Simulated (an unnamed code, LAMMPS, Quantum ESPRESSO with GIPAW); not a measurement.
# What 31P NMR sees in a model amorphous phosphorus-doped silica

The model is an amorphous phosphorus-doped silica of 50 atoms, P4Si12O34, relaxed by DFT.

```
P Si O
1.0
     9.09297    0.26059    0.35534
     0.26059    9.24718    0.11717
     0.35534    0.11717    8.37251
P Si O
4 12 34
Cartesian
  1.3251 8.4102 4.1430
  8.2835 1.2622 2.9273
  4.8295 4.5313 5.9803
  6.9845 5.7192 2.3272
  1.2695 0.4375 6.9513
  7.3844 1.5347 7.4000
  0.2197 4.9824 0.2782
  4.8651 7.6279 1.3408
  1.8708 7.6021 1.0654
  5.9737 8.4634 6.5782
  8.0446 6.7496 4.8811
  7.7262 4.5329 6.6707
  4.7973 1.5293 1.2234
  4.2301 7.3291 4.4417
  2.7835 2.9999 7.8572
  5.9995 3.0972 3.5640
  7.5401 9.4591 2.7150
  4.7209 8.4303 5.5242
  3.5393 2.2545 0.4471
  6.2392 6.4196 1.1928
  6.3885 0.7043 6.4064
  3.6286 4.0514 6.8043
  1.8303 9.0230 5.6047
  8.7075 5.3145 7.6879
  8.1988 4.8838 1.8179
  9.4509 7.5013 4.9808
  9.1381 1.9774 1.9450
  4.9353 2.3520 2.6344
  1.4162 3.9082 0.2231
  8.1204 5.1455 5.2164
  7.5811 6.7516 3.3092
  2.2442 8.8253 8.2438
  1.3288 8.2598 2.4722
  6.0861 4.6731 3.0299
  7.8584 2.9444 6.7128
  1.9804 1.9315 6.9505
  4.6882 9.2576 1.6663
  5.0158 7.2599 3.0622
  4.4203 5.7896 5.2113
  7.4377 2.4462 3.7989
  7.0277 7.3831 5.9332
  0.7976 6.4452 0.5874
  3.3528 6.9397 1.1639
  6.1535 1.7973 0.3484
  0.1194 0.4978 3.8826
  8.7593 0.7118 7.6179
  5.2188 3.3670 5.0267
  2.6601 7.4532 4.1599
  5.5510 8.0236 8.0446
  6.0532 4.8270 6.9105
```

Atoms are numbered through the whole cell, in this order.

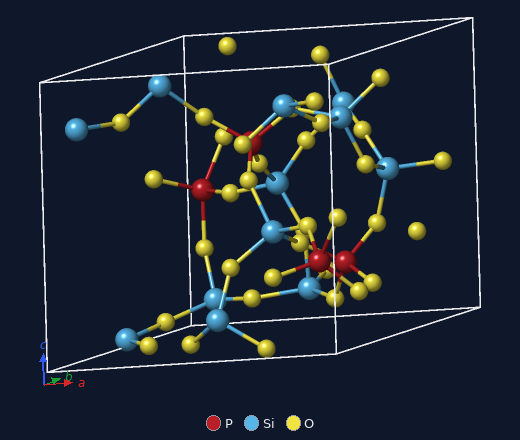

The relaxed model (phosphorus red, silicon blue, oxygen yellow). Bonds to atoms that aren't drawn are left out. Some periodic images of atoms are drawn too.

| atom | surroundings | further | mean bond (Å) | bridge angle (°) |
| --- | --- | --- | --- | --- |
| P1 | P[5] | next 1 P, 4 Si | 1.644 | 146 |
| P2 | Q2 | next 1 P, 1 Si | 1.589 | 130 |
| P3 | Q4 | next 4 Si | 1.546 | 149 |
| P4 | Q4 | next 4 Si | 1.545 | 134 |

**Question.** What NMR parameters does DFT with PBE give for these sites (GIPAW shieldings, PAW field gradients)?

σ_iso holds no macroscopic shape term. These nuclei have spin ½ and no quadrupolar coupling.

| atom | σ_iso (ppm) | span (ppm) |
| --- | --- | --- |
| P1 | 364.1 | 176.3 |
| P2 | 297.0 | 402.8 |
| P3 | 334.8 | 40.5 |
| P4 | 313.6 | 75.9 |

The mean 31P shift (read from the shieldings) falls with the number of bridging anions, by 14 ppm per bridge from Q2 to Q4, the order on which Qn assignments rest, though with so few atoms angles weigh in as well. The shares of structural units belong to this one small cell, cooled at 20 K/ps, and are not those of a real glass. The response used a single k-point, (¼, ¼, ¼). In tests on three oxide cells of about 25 atoms that left errors of 1 to 3.5 ppm on Si and Al, under 1 ppm on B, Li and H and 5 to 12 ppm on O (r.m.s., against a shifted 2×2×2 mesh); other nuclei were not tested. Spans missed by up to 10 ppm on Si and Al and by tens of ppm on O, so none are given for anions. The reference line of 31P has a scatter of 0.93 ppm. gipaw.x counted a few levels as not converged, no more than the empty bands of the run.

Simulated data, not a measurement (program: the unnamed code and Quantum ESPRESSO with GIPAW).

Wall times in the study that this comes from, which may hold more runs than are used here (PBE, Si6P2O17, 50 atoms), on shared hosts:

| program | run | k-mesh | cutoff | hardware | wall time |
| --- | --- | --- | --- | --- | --- |
| unnamed code | SCF and fields at the nuclei | 2×2×2 | 420 eV | 8 threads of Arm Neoverse N1 | 41 s |

Each time is that of one step. Some steps read the files of earlier runs, which need not all be listed here.

[Logs are printed without paths, hosts, clocks, repeated set-up lines and the standing remarks that a program may print on its own settings, such as how far it seeks lower states.]

[Hosts, paths, dates, database ids (printed as entryN), source tags and the programs' standing remarks are cut or masked in the printed files.]

[Where a shifted k mesh is named, it is that of the shielding runs; field gradients and relaxations by the unnamed code can have run on the unshifted mesh.]

[This study's Quantum ESPRESSO runs used a patched development version (8.0dev).]
